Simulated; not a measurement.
Run report: TbPd₃, single-point calculation (part 1 of 3)

The run: single-point calculation of TbPd₃ (Pm-3m, 4 atoms in the cell). Method and program: DFT PBE+U by linear response, scalar-relativistic, plane waves, PAW.

The run did not end well. It belongs to a series of runs on one base structure; here: U by linear-response. Figures and captions count atoms from 1; the log counts them from 0 in places.

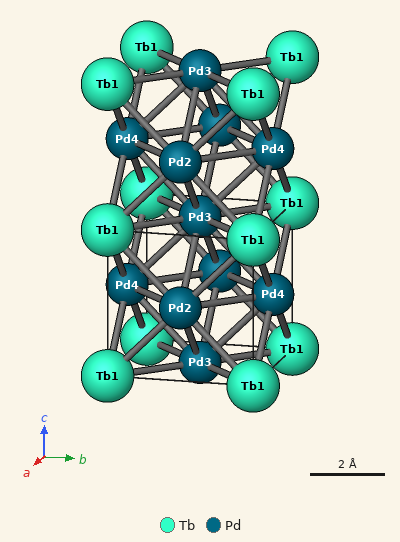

*The structure (ball-and-stick view of the cell of the calculation, repeated 1 × 1 × 2, seen slightly off an axis; atoms are numbered from 1 in the order of the input).*

Near neighbours in the crystal (not all of them lie inside the picture): Tb has 12 Pd at 2.88 Å; Pd has 8 Pd at 2.88 Å and 4 Tb at 2.88 Å.

Input:
```yaml
crystal:
  lattice:
    - [4.0772966842, 0.0, 0.0]
    - [0.0, 4.0772966842, 0.0]
    - [0.0, 0.0, 4.0772966842]
  atoms:
    - { symbol: Tb, position: [0.0, 0.0, 0.0], spin: 6.0 }
    - { symbol: Pd, position: [0.0, 0.5, 0.5] }
    - { symbol: Pd, position: [0.5, 0.5, 0.0] }
    - { symbol: Pd, position: [0.5, 0.0, 0.5] }
basis:
  ecutwfc: 420
  ecutrho_ratio: 4
kpoints:
  mp_grid: { grid: [6, 6, 6] }
hamiltonian:
  xc: pbe
  hubbard:
    sites: [{ species: Tb, l: f, u_eff: linear-response }]
    lr: { qmesh: [1, 1, 1] }
scf:
  occupations: { method: gaussian, width: 0.05 }
output:
  forces: true
  stress: true
  eigenvalues: true
  populations: true
  hubbard: { sites: [{ species: Tb, l: f }] }
  dos: { projected: true, de: 0.02 }
  write_density: true
  write_potential: true
  elf: true
  volumetric_format: npy
magnetization:
  spin_polarized: true
```

Launched with:
```bash
dft run input.yaml --threads 4 --pin off --max-ram 6144MiB --backend cpu --events-out ev --progress --plain --runs-dir out
```

The program's output:
```
Warning: output.stress: scf.convergence.dr2_threshold = 1e-7 eV (the SCF's general default) is looser than the 4e-10 eV advised for a printed stress (1e-10 eV for each atom of the cell: 4). What an SCF threshold leaves in a stress goes as its square root, and in the free energy as the threshold itself, and one threshold admits the most on a small cell: of the crystals measured, under no hybrid functional and no lock of the moments, on runs that ended without the residual-converged pass, on stresses that held no estimate of that error, the worst erred by over 100 MPa in a component at 1e-7 eV an atom and by under 5 at 1e-10. Set scf.convergence.dr2_threshold to 4e-10 eV or tighter. The threshold is an SCF's pass mark: one that does not reach it within its budget of iterations ends unconverged, or closes short of it on a stop that the run arms, and scf.convergence.dr2_threshold's page says what that costs each kind of run
Tb: projections on atomic orbitals take those of the free atom [Kr 4d10] 4f9 5s2 5p6 5d0 6s2, of charge +0.00 (hamiltonian.pseudopotentials.projection_atoms); the dataset's partial waves leave at most 4.5e-4 of an orbital's norm unspanned inside its sphere
Pd: projections on atomic orbitals take those of the free atom [Ar 3d10] 4s2 4p6 4d10, of charge +0.00 (hamiltonian.pseudopotentials.projection_atoms); the dataset's partial waves leave at most 1.0e-5 of an orbital's norm unspanned inside its sphere
Engine: dft, aarch64-unknown-linux-gnu
Pseudopotentials: kind: paw
Pseudopotential: Tb, paw, valence charge 19, recommended cutoff 420 eV (normal), Tb.paw
Pseudopotential: Pd, paw, valence charge 18, recommended cutoff 420 eV (normal), Pd.paw
Functional definition: PBE
  parameter kappa = 0.804
  parameter beta = 0.06672455060314922
  exchange = pbe_x(kappa = kappa, mu = beta*pi^2/3)
  correlation = pbe_c(beta = beta)
davidson cushion auto → off  (block headroom 8 ≥ Hubbard manifold empty extent 3; pin scf.eigensolver.cushion to override)
LR-U cycle 1: input U_eff = [0.000] eV
Crystal: 4 atoms, lattice volume = 67.782 Å³
Basis set: ecut = 420 eV, 1357 PW (Γ), exchange–correlation on 60×60×60 points (8 copies of the dense FFT grid, shifted against one another)
Bands: 48, of which v1, the nominal top of the filled ones, is band 37 counted from 1 (36 counted from 0)
Symmetry: 48 space group operations
Space group: Pm-3m (ITA 221), of the structure as read, at distance tolerance 4.1e-5 Å
Magnetic group: BNS 221.92 (UNI 1594), of the structure as read, at distance tolerance 4.1e-5 Å
k-points: 20 of 216
Non-local potential: Tb, projectors of the file, l = 0: 3, l = 1: 2, l = 2: 2, l = 3: 3
Non-local potential: Pd, projectors of the file, l = 0: 2, l = 1: 2, l = 2: 2, l = 3: 1
PAW form: soft (Blöchl's): semilocal exchange-correlation on the pseudo side does not see the compensation charge
PAW one-centre angular grid: Tb, 590 points (default); XC on 64 Gauss nodes
PAW one-centre angular grid: Pd, 590 points (default); XC on 64 Gauss nodes
Initial density: superposition of atomic densities (chi_scale 0.1, normalization cell)
Starting moments: Σ|m| = 6 μB on 1 of 4 sites
Initial wavefunctions: pseudopotential atomic-orbital guess
Functional: x = pbe(κ = 0.804, μ = 0.2195149727645171), c = pbe(β = 0.06672455060314922)
SCF iter   1: F=—  HF=-30871.578392 eV  |F-HF|=—  |Δ(HF+E_count)|=         —  Δρ=3.04e-1 (↑1.99e-1 ↓3.04e-1)  dr2=2.29e2  dr2_m=3.90e0  M=3.285 μB ∫|m|=3.285 μB  β_m=0.30  ethr=1.00e-1  ⟨swp⟩=5.2  Hψ=5107  notcnv=0
preconditioner: auto → Kerker (q_TF=auto, 2.762 Å⁻¹)  [metal: Δε(μ)=0.016 eV  Ē_g=8.375 eV  σ=0.050 eV  W_gap=0.18  n_scr=26 (ndim 8)  ℏωp=30.9 eV  f_vac=0.000  D(μ)=19.76/eV (n_scr^D=460)]
spin=Collinear: Kerker preconditioning applied to the charge; magnetization (m = ρ↑ − ρ↓) channel mixes plain (no charge-response kernel on spin).
SCF iter   2: F=—  HF=-30918.801704 eV  |F-HF|=—  |Δ(HF+E_count)|=    4.72e1  Δρ=7.17e-1 (↑7.17e-1 ↓3.86e-1)  dr2=7.23e2  dr2_m=1.88e1  M=0.422 μB ∫|m|=0.599 μB  β_m=0.30  ethr=1.00e-1  ⟨swp⟩=4.4  Hψ=4705  notcnv=0
iter 3 solved again at ethr=8.95e-3 eV; its pass at ethr=1.00e-1 eV (dr2=6.53e0 eV) is discarded
SCF iter   3: F=—  HF=-30863.319136 eV  |F-HF|=—  |Δ(HF+E_count)|=    5.55e1  Δρ=3.11e-1 (↑2.08e-1 ↓3.11e-1)  dr2=6.50e0  dr2_m=4.16e1  M=6.676 μB ∫|m|=6.676 μB  β_m=1.00  ethr=8.95e-3  ⟨swp⟩=2.9  Hψ=8502  notcnv=0
SCF iter   4: F=—  HF=-30853.876595 eV  |F-HF|=—  |Δ(HF+E_count)|=    9.44e0  Δρ=1.18e-1 (↑2.97e-2 ↓1.18e-1)  dr2=8.26e0  dr2_m=2.98e0  M=5.340 μB ∫|m|=5.340 μB  β_m=0.30  ethr=8.90e-3  ⟨swp⟩=3.1  Hψ=4393  notcnv=0  defer=1
SCF iter   5: F=—  HF=-30861.945766 eV  |F-HF|=—  |Δ(HF+E_count)|=    8.07e0  Δρ=1.44e-1 (↑2.46e-2 ↓1.44e-1)  dr2=1.84e1  dr2_m=2.60e0  M=7.018 μB ∫|m|=7.036 μB  β_m=1.00  ethr=8.90e-3  ⟨swp⟩=3.0  Hψ=4299  notcnv=0  defer=1
SCF iter   6: F=—  HF=-30860.869802 eV  |F-HF|=—  |Δ(HF+E_count)|=    1.08e0  Δρ=6.62e-2 (↑6.62e-2 ↓4.99e-2)  dr2=1.02e1  dr2_m=4.89e-2  M=6.742 μB ∫|m|=6.827 μB  β_m=0.30  ethr=8.90e-3  ⟨swp⟩=2.1  Hψ=3851  notcnv=0
SCF iter   7: F=—  HF=-30863.445011 eV  |F-HF|=—  |Δ(HF+E_count)|=    2.58e0  Δρ=5.67e-2 (↑5.67e-2 ↓3.33e-2)  dr2=6.13e0  dr2_m=9.15e-2  M=6.687 μB ∫|m|=6.710 μB  β_m=0.30  ethr=8.90e-3  ⟨swp⟩=2.5  Hψ=3862  notcnv=0
Mixer restart at iter 7: flushing history
spin-set hold released at iteration 7 (site moments contracting): the magnetisation degrees of freedom join the quasi-Newton model from the next iteration; the mixer history was flushed
SCF iter   8: F=—  HF=-30866.445407 eV  |F-HF|=—  |Δ(HF+E_count)|=    3.00e0  Δρ=4.90e-1 (↑6.18e-2 ↓4.90e-1)  dr2=1.54e2  dr2_m=4.14e1  M=2.727 μB ∫|m|=2.776 μB  β_m=0.09  ethr=8.39e-3  ⟨swp⟩=3.0  Hψ=4342  notcnv=0  recentre
SCF iter   9: F=—  HF=-30864.002080 eV  |F-HF|=—  |Δ(HF+E_count)|=    2.44e0  Δρ=4.89e-2 (↑4.89e-2 ↓3.72e-2)  dr2=5.65e0  dr2_m=2.29e-2  M=6.686 μB ∫|m|=6.704 μB  β_m=0.02  ethr=8.39e-3  ⟨swp⟩=3.0  Hψ=4189  notcnv=0
SCF iter  10: F=—  HF=-30864.128857 eV  |F-HF|=—  |Δ(HF+E_count)|=   1.27e-1  Δρ=4.40e-2 (↑4.40e-2 ↓2.58e-2)  dr2=3.83e0  dr2_m=5.39e-2  M=6.676 μB ∫|m|=6.676 μB  β_m=0.02  ethr=7.74e-3  ⟨swp⟩=2.0  Hψ=3840  notcnv=0
SCF iter  11: F=—  HF=-30864.771402 eV  |F-HF|=—  |Δ(HF+E_count)|=   6.43e-1  Δρ=3.50e-2 (↑3.50e-2 ↓3.34e-2)  dr2=3.69e0  dr2_m=1.02e-3  M=6.676 μB ∫|m|=6.676 μB  β_m=0.05  ethr=5.25e-3  ⟨swp⟩=2.0  Hψ=3664  notcnv=0
SCF iter  12: F=—  HF=-30865.789787 eV  |F-HF|=—  |Δ(HF+E_count)|=    1.02e0  Δρ=6.72e-2 (↑9.31e-3 ↓6.72e-2)  dr2=3.92e0  dr2_m=6.29e-1  M=6.684 μB ∫|m|=6.684 μB  β_m=0.04  ethr=5.06e-3  ⟨swp⟩=3.0  Hψ=3877  notcnv=0
SCF iter  13: F=—  HF=-30865.731654 eV  |F-HF|=—  |Δ(HF+E_count)|=   5.81e-2  Δρ=6.46e-2 (↑8.38e-3 ↓6.46e-2)  dr2=3.35e0  dr2_m=6.39e-1  M=6.676 μB ∫|m|=6.676 μB  β_m=0.03  ethr=5.06e-3  ⟨swp⟩=2.0  Hψ=3327  notcnv=0
SCF iter  14: F=—  HF=-30865.696506 eV  |F-HF|=—  |Δ(HF+E_count)|=   3.51e-2  Δρ=6.16e-2 (↑8.16e-3 ↓6.16e-2)  dr2=3.03e0  dr2_m=5.86e-1  M=6.669 μB ∫|m|=6.669 μB  β_m=0.02  ethr=4.59e-3  ⟨swp⟩=2.0  Hψ=3443  notcnv=0
SCF iter  15: F=—  HF=-30865.696181 eV  |F-HF|=—  |Δ(HF+E_count)|=   3.25e-4  Δρ=6.23e-2 (↑8.29e-3 ↓6.23e-2)  dr2=3.01e0  dr2_m=6.18e-1  M=6.669 μB ∫|m|=6.669 μB  β_m=0.00  ethr=4.16e-3  ⟨swp⟩=2.0  Hψ=3372  notcnv=0
SCF iter  16: F=—  HF=-30865.557558 eV  |F-HF|=—  |Δ(HF+E_count)|=   1.39e-1  Δρ=4.01e-2 (↑7.25e-3 ↓4.01e-2)  dr2=1.23e0  dr2_m=2.98e-1  M=6.531 μB ∫|m|=6.531 μB  β_m=0.02  ethr=4.13e-3  ⟨swp⟩=2.0  Hψ=3840  notcnv=0
SCF iter  17: F=—  HF=-30865.524643 eV  |F-HF|=—  |Δ(HF+E_count)|=   3.29e-2  Δρ=6.46e-2 (↑1.12e-2 ↓6.46e-2)  dr2=3.19e0  dr2_m=4.76e-1  M=5.750 μB ∫|m|=5.750 μB  β_m=0.03  ethr=1.68e-3  ⟨swp⟩=3.0  Hψ=4120  notcnv=0  recentre
SCF iter  18: F=—  HF=-30865.587401 eV  |F-HF|=—  |Δ(HF+E_count)|=   6.28e-2  Δρ=4.47e-2 (↑7.92e-3 ↓4.47e-2)  dr2=1.53e0  dr2_m=3.35e-1  M=6.524 μB ∫|m|=6.524 μB  β_m=0.06  ethr=1.68e-3  ⟨swp⟩=3.0  Hψ=4154  notcnv=0
SCF iter  19: F=—  HF=-30865.592207 eV  |F-HF|=—  |Δ(HF+E_count)|=   4.81e-3  Δρ=4.62e-2 (↑8.07e-3 ↓4.62e-2)  dr2=1.62e0  dr2_m=3.52e-1  M=6.523 μB ∫|m|=6.524 μB  β_m=0.06  ethr=1.68e-3  ⟨swp⟩=2.0  Hψ=3812  notcnv=0
SCF iter  20: F=—  HF=-30865.622579 eV  |F-HF|=—  |Δ(HF+E_count)|=   3.04e-2  Δρ=5.28e-2 (↑5.82e-3 ↓5.28e-2)  dr2=1.99e0  dr2_m=4.21e-1  M=6.579 μB ∫|m|=6.579 μB  β_m=0.06  ethr=1.68e-3  ⟨swp⟩=2.0  Hψ=3840  notcnv=0
SCF iter  21: F=—  HF=-30865.521223 eV  |F-HF|=—  |Δ(HF+E_count)|=   1.01e-1  Δρ=3.10e-2 (↑3.42e-3 ↓3.10e-2)  dr2=6.26e-1  dr2_m=1.50e-1  M=6.491 μB ∫|m|=6.491 μB  β_m=0.09  ethr=1.68e-3  ⟨swp⟩=2.0  Hψ=3840  notcnv=0
SCF iter  22: F=—  HF=-30865.491497 eV  |F-HF|=—  |Δ(HF+E_count)|=   2.97e-2  Δρ=2.04e-2 (↑3.06e-3 ↓2.04e-2)  dr2=2.29e-1  dr2_m=7.35e-2  M=6.483 μB ∫|m|=6.483 μB  β_m=0.15  ethr=8.57e-4  ⟨swp⟩=2.0  Hψ=3803  notcnv=0
SCF iter  23: F=—  HF=-30865.485911 eV  |F-HF|=—  |Δ(HF+E_count)|=   5.59e-3  Δρ=5.07e-3 (↑2.14e-3 ↓5.07e-3)  dr2=2.68e-2  dr2_m=2.55e-3  M=6.274 μB ∫|m|=6.274 μB  β_m=0.45  ethr=3.14e-4  ⟨swp⟩=2.0  Hψ=3772  notcnv=0
SCF iter  24: F=—  HF=-30865.490774 eV  |F-HF|=—  |Δ(HF+E_count)|=   4.86e-3  Δρ=5.76e-3 (↑1.21e-3 ↓5.76e-3)  dr2=1.18e-2  dr2_m=6.67e-3  M=6.342 μB ∫|m|=6.342 μB  β_m=0.79  ethr=3.67e-5  ⟨swp⟩=2.9  Hψ=3875  notcnv=0
SCF iter  25: F=—  HF=-30865.496034 eV  |F-HF|=—  |Δ(HF+E_count)|=   5.26e-3  Δρ=9.77e-3 (↑1.54e-3 ↓9.77e-3)  dr2=7.31e-2  dr2_m=1.51e-2  M=6.239 μB ∫|m|=6.239 μB  β_m=0.62  ethr=1.62e-5  ⟨swp⟩=2.8  Hψ=3733  notcnv=0  defer=1  recentre
SCF iter  26: F=—  HF=-30865.497472 eV  |F-HF|=—  |Δ(HF+E_count)|=   1.44e-3  Δρ=1.37e-2 (↑1.46e-3 ↓1.37e-2)  dr2=1.37e-1  dr2_m=2.79e-2  M=6.185 μB ∫|m|=6.185 μB  β_m=0.55  ethr=1.62e-5  ⟨swp⟩=2.9  Hψ=3610  notcnv=0
SCF iter  27: F=—  HF=-30865.496040 eV  |F-HF|=—  |Δ(HF+E_count)|=   1.43e-3  Δρ=8.98e-3 (↑1.12e-3 ↓8.98e-3)  dr2=5.31e-2  dr2_m=1.31e-2  M=6.214 μB ∫|m|=6.214 μB  β_m=0.78  ethr=1.62e-5  ⟨swp⟩=2.5  Hψ=3557  notcnv=0
SCF iter  28: F=—  HF=-30865.495310 eV  |F-HF|=—  |Δ(HF+E_count)|=   7.30e-4  Δρ=4.40e-3 (↑3.15e-4 ↓4.40e-3)  dr2=1.35e-2  dr2_m=2.95e-3  M=6.322 μB ∫|m|=6.322 μB  β_m=0.89  ethr=1.62e-5  ⟨swp⟩=2.0  Hψ=3514  notcnv=0
SCF iter  29: F=—  HF=-30865.495015 eV  |F-HF|=—  |Δ(HF+E_count)|=   2.95e-4  Δρ=1.80e-3 (↑1.73e-4 ↓1.80e-3)  dr2=2.52e-3  dr2_m=4.62e-4  M=6.300 μB ∫|m|=6.300 μB  β_m=0.94  ethr=1.62e-5  ⟨swp⟩=2.0  Hψ=3395  notcnv=0
SCF iter  30: F=—  HF=-30865.494959 eV  |F-HF|=—  |Δ(HF+E_count)|=   5.61e-5  Δρ=5.94e-4 (↑7.36e-5 ↓5.94e-4)  dr2=2.61e-4  dr2_m=5.35e-5  M=6.281 μB ∫|m|=6.281 μB  β_m=0.56  ethr=3.45e-6  ⟨swp⟩=2.0  Hψ=3393  notcnv=0
SCF iter  31: F=—  HF=-30865.494961 eV  |F-HF|=—  |Δ(HF+E_count)|=   1.80e-6  Δρ=3.76e-4 (↑4.21e-5 ↓3.76e-4)  dr2=9.91e-5  dr2_m=2.18e-5  M=6.281 μB ∫|m|=6.281 μB  β_m=0.78  ethr=3.57e-7  ⟨swp⟩=2.0  Hψ=3391  notcnv=0
SCF iter  32: F=—  HF=-30865.494961 eV  |F-HF|=—  |Δ(HF+E_count)|=   4.58e-7  Δρ=2.74e-4 (↑2.99e-5 ↓2.74e-4)  dr2=5.34e-5  dr2_m=1.16e-5  M=6.281 μB ∫|m|=6.281 μB  β_m=0.52  ethr=1.36e-7  ⟨swp⟩=2.0  Hψ=3391  notcnv=0
SCF iter  33: F=—  HF=-30865.494960 eV  |F-HF|=—  |Δ(HF+E_count)|=   1.31e-6  Δρ=2.81e-5 (↑5.56e-6 ↓2.81e-5)  dr2=4.56e-7  dr2_m=1.52e-7  M=6.282 μB ∫|m|=6.282 μB  β_m=0.76  ethr=7.32e-8  ⟨swp⟩=2.0  Hψ=3391  notcnv=0
SCF iter  34: F=—  HF=-30865.494960 eV  |F-HF|=—  |Δ(HF+E_count)|=   2.87e-8  Δρ=5.42e-6 (↑2.06e-6 ↓5.42e-6)  dr2=3.77e-8  dr2_m=3.04e-9  M=6.283 μB ∫|m|=6.283 μB  β_m=0.88  ethr=6.25e-10  ⟨swp⟩=4.1  Hψ=3770  notcnv=0
SCF iter  35: F=—  HF=-30865.494960 eV  |F-HF|=—  |Δ(HF+E_count)|=  6.88e-10  Δρ=5.55e-7 (↑4.87e-7 ↓5.55e-7)  dr2=8.47e-10  dr2_m=2.28e-11  M=6.283 μB ∫|m|=6.283 μB  β_m=0.94  ethr=5.17e-11  ⟨swp⟩=3.3  Hψ=3647  notcnv=0
SCF iter  36: F=—  HF=-30865.494960 eV  |F-HF|=—  |Δ(HF+E_count)|=  2.29e-10  Δρ=3.35e-6 (↑3.41e-7 ↓3.35e-6)  dr2=7.92e-9  dr2_m=1.62e-9  M=6.283 μB ∫|m|=6.283 μB  β_m=0.94  ethr=1.77e-12 (applied; sched 1.16e-12)  ⟨swp⟩=4.0  Hψ=4521  notcnv=0
SCF iter  37: F=—  HF=-30865.494960 eV  |F-HF|=—  |Δ(HF+E_count)|=  2.55e-10  Δρ=2.71e-7 (↑9.69e-8 ↓2.71e-7)  dr2=6.23e-11  dr2_m=1.26e-11  M=6.283 μB ∫|m|=6.283 μB  β_m=0.83  ethr=1.39e-12 (applied; sched 1.16e-12)  ⟨swp⟩=3.0  Hψ=3566  notcnv=0
SCF iter  38: F=—  HF=-30865.494960 eV  |F-HF|=—  |Δ(HF+E_count)|=  1.46e-11  Δρ=4.90e-7 (↑5.77e-8 ↓4.90e-7)  dr2=1.90e-10  dr2_m=3.55e-11  M=6.283 μB ∫|m|=6.283 μB  β_m=0.83  ethr=1.27e-12 (applied; sched 1.00e-12)  ⟨swp⟩=2.0  Hψ=3391  notcnv=0
SCF iter  39: F=—  HF=-30865.494960 eV  |F-HF|=—  |Δ(HF+E_count)|=    0.00e0  Δρ=1.87e-7 (↑1.87e-8 ↓1.87e-7)  dr2=2.66e-11  dr2_m=5.05e-12  M=6.283 μB ∫|m|=6.283 μB  β_m=0.64  ethr=1.27e-12 (applied; sched 1.00e-12)  ⟨swp⟩=2.0  Hψ=3391  notcnv=0
SCF iter  40: F=-30865.494960 eV  HF=-30865.494960 eV  |F-HF|=7.28e-12  |Δ(HF+E_count)|=    0.00e0  Δρ=7.90e-8 (↑7.06e-9 ↓7.90e-8)  dr2=3.91e-12  dr2_m=9.86e-13  M=6.283 μB ∫|m|=6.283 μB  ethr=1.27e-12 (applied; sched 1.00e-12)  ⟨swp⟩=2.0  Hψ=3391  notcnv=0
SCF 1 converged in 40 iterations: F = -30865.494960 eV  dr2 = 3.91e-12
  greatest PAW one-centre occupation: 0.999 electrons in one spin orbital (limit 2), on the Pd atom at site 1 (counted from 0), in its partial waves of l = 0
LR-U reference ψ shed before the perturbed-orbit SCFs — 0.04 GiB of wavefunction and exchange-operator storage released
NSCF: frozen V_eff on 20 k-points
NSCF: frozen V_eff on 20 k-points
DFPT response loops at q = (0, 0, 0) (fractional): preconditioner auto → Kerker (q_TF=auto, 2.762 Å⁻¹) (partly filled bands, converged f_vac=0.000); β = 1.00, the filter's whole step (`scf.mixing.beta` (0.30) is not read by the response loops under this deck's `scf.mixing.preconditioner`; to damp them name `kerker` or `kerker_dos`, under which they read `scf.mixing.beta`, and type it under 1.00, their step now; both keys bind the ground state too); Broyden in place of MSR1
LR-U cycle 1: largest |computed − input| of the U and V asked for = 4.6452 eV
LR-U result after 1 cycle(s), on the 1×1×1 q mesh at shift [0, 0, 0]:
  orbit [0]: n₀ = 8.0670, χ₀ = -1.8649 eV⁻¹, χ = -0.1930 eV⁻¹, U = 4.645 eV (written back: yes)
  q = [0.0000, 0.0000, 0.0000], weight 1.0000: sites [0] shifted on 20 pairs of k-points with 48 bands, 10 passes, the loops' stops and last bands leave some 9.5e-5 eV⁻¹ in χ
```

Time and hardware: the run behind this (4 atoms in its input) was stopped at its time limit after 3.7 min of wall time on 4 threads of Arm Neoverse V2. The host was shared, so the time is rough. The program was a development build.
